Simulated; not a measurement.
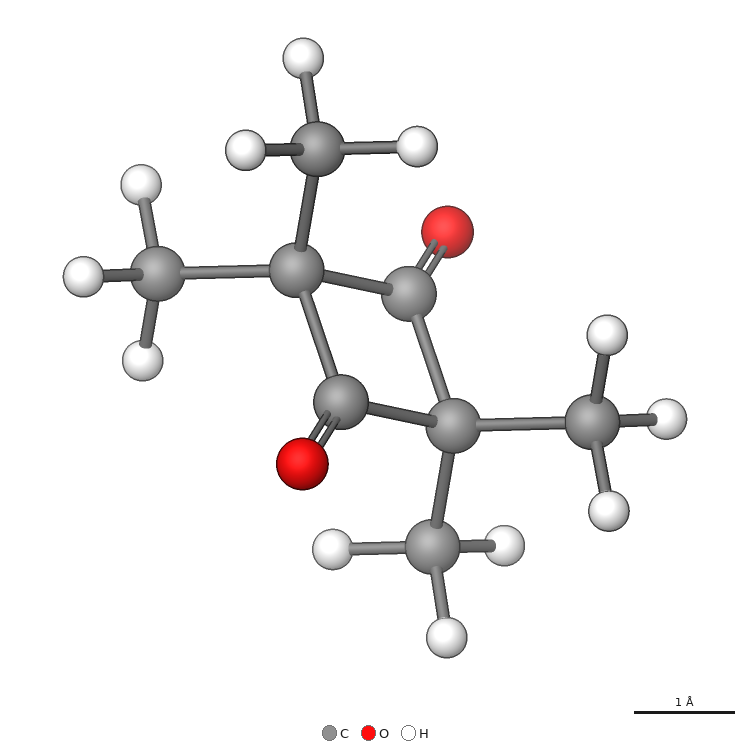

Starting geometry of the run.

Input:

```yaml
crystal:
  periodic: [false, false, false]
  atoms:
    - {symbol: C, position_ang: [0.801052, -2.040184, -0.831645]}
    - {symbol: C, position_ang: [-0.203594, -1.090153, -0.198214]}
    - {symbol: C, position_ang: [-1.515108, -1.783691, 0.136375]}
    - {symbol: C, position_ang: [-0.369504, 0.241546, -0.948964]}
    - {symbol: O, position_ang: [-0.791111, 0.517111, -2.031446]}
    - {symbol: C, position_ang: [0.203829, 1.090127, 0.198109]}
    - {symbol: C, position_ang: [-0.801344, 2.039676, 0.831487]}
    - {symbol: C, position_ang: [1.515113, 1.784227, -0.136099]}
    - {symbol: C, position_ang: [0.370021, -0.241603, 0.948742]}
    - {symbol: O, position_ang: [0.792040, -0.517206, 2.031054]}
    - {symbol: H, position_ang: [0.389780, -2.451541, -1.756026]}
    - {symbol: H, position_ang: [1.017495, -2.861721, -0.145303]}
    - {symbol: H, position_ang: [1.742751, -1.542017, -1.071777]}
    - {symbol: H, position_ang: [-1.961051, -2.191400, -0.773431]}
    - {symbol: H, position_ang: [-2.236397, -1.101347, 0.591093]}
    - {symbol: H, position_ang: [-1.333333, -2.601277, 0.837340]}
    - {symbol: H, position_ang: [-0.390321, 2.451327, 1.755846]}
    - {symbol: H, position_ang: [-1.742791, 1.541042, 1.071629]}
    - {symbol: H, position_ang: [-1.018196, 2.861038, 0.145063]}
    - {symbol: H, position_ang: [1.333155, 2.602083, -0.836698]}
    - {symbol: H, position_ang: [1.960859, 2.191652, 0.773932]}
    - {symbol: H, position_ang: [2.236642, 1.102302, -0.591069]}
basis:
  gaussian: {orbitals: "6-31G*"}
hamiltonian: {xc: {name: revPBE}}
md: {timestep: 2 fs, n_steps: 30, ensemble: nvt_nose_hoover, temperature: 1000, initial_velocities: maxwell_boltzmann, seed: 562}
```

It was started with:

```sh
dft run in.yaml --threads 5 --pin off --events-out ev --progress --plain --max-ram 66560MiB --backend cpu
```

Output (its end):

```
mean field -12579.71014520 eV, -462.2958210022 hartree, gradient 2.6e-5 eV, S^2 0.000000; 0 other end points of the search recorded, 0 dependent functions left out
the calculation of the forces begins
reference -12579.71017982 eV, -462.2958222747 hartree; 38, 38 occupied and 136, 136 virtual orbitals, 2118 factors
2118 factors; their error is unknown
mean field -12579.71014520 eV, -462.2958210022 hartree, gradient 2.1e-5 eV, S^2 0.000000; 1 other end points of the search recorded, 0 dependent functions left out
the calculation of the forces begins
reference -12579.71017982 eV, -462.2958222747 hartree; 38, 38 occupied and 136, 136 virtual orbitals, 2118 factors
md step    30: t =    60.00 fs  T =   473.4 K  F+E_penalty+E_count = -12579.71014520 eV  E_kin = 1.223732 eV  conserved = -12578.71749238 eV  (56 SCF iters)
Total energy: -12579.71017982 eV, -462.2958222747 hartree
Atom 0 at     0.747909    -2.266556    -0.815570 Å, force     1.464065     3.098666    -0.222894 eV/Å
Atom 1 at    -0.216868    -1.085644    -0.234617 Å, force     1.898962    -2.196402    -0.932376 eV/Å
Atom 2 at    -1.496913    -1.793257     0.145909 Å, force    -2.528873     1.555230    -1.227046 eV/Å
Atom 3 at    -0.309720     0.227182    -1.021825 Å, force    -0.090170     0.651526     2.953929 eV/Å
Atom 4 at    -0.828671     0.656851    -2.008653 Å, force    -0.407815     0.089885    -1.699042 eV/Å
Atom 5 at     0.248346     1.069114     0.292347 Å, force     0.902062     1.148301    -2.933429 eV/Å
Atom 6 at    -0.790821     2.003111     0.850868 Å, force    -1.814950     2.955328    -0.713298 eV/Å
Atom 7 at     1.479245     1.935676    -0.166831 Å, force     1.074774    -0.947458    -0.201800 eV/Å
Atom 8 at     0.461487    -0.238774     0.921717 Å, force    -1.090732    -1.650946     0.858482 eV/Å
Atom 9 at     0.735225    -0.571932     2.059650 Å, force     0.535869    -0.172161     0.271862 eV/Å
Atom 10 at     0.601179    -2.788445    -1.792176 Å, force    -1.046756    -0.133029     0.873351 eV/Å
Atom 11 at     1.158512    -2.809094     0.038283 Å, force    -0.336196    -0.761147     0.007870 eV/Å
Atom 12 at     1.586625    -1.612414    -1.110271 Å, force     0.809051    -0.276570    -0.103490 eV/Å
Atom 13 at    -1.517781    -2.693652    -0.494928 Å, force    -0.630572    -0.164124     0.789043 eV/Å
Atom 14 at    -2.400165    -1.128762    -0.156599 Å, force     0.914264    -0.931075     0.248330 eV/Å
Atom 15 at    -1.628455    -1.899731     1.221863 Å, force     0.301068    -0.723007     0.368408 eV/Å
Atom 16 at    -0.200423     2.883864     1.342350 Å, force    -1.381618    -1.245297    -0.197874 eV/Å
Atom 17 at    -1.661503     1.611857     1.501796 Å, force     1.480483     0.252070    -0.631505 eV/Å
Atom 18 at    -1.350894     2.520922    -0.112136 Å, force     1.208583    -1.027771     2.041324 eV/Å
Atom 19 at     1.175711     2.494895    -1.088998 Å, force     0.095201     0.277729     0.827437 eV/Å
Atom 20 at     1.912390     2.530604     0.682928 Å, force    -0.580043     0.108705    -0.641257 eV/Å
Atom 21 at     2.365220     1.317313    -0.515968 Å, force    -0.776655     0.091549     0.263973 eV/Å
Dipole moment:     0.049201    -0.024314    -0.096133 e Å
```

Self-consistency was reached.

The run behind this (22 atoms in its input) took 72 s of wall time on 5 threads of AMD EPYC 7R13. The host was shared, and the program was a development build.
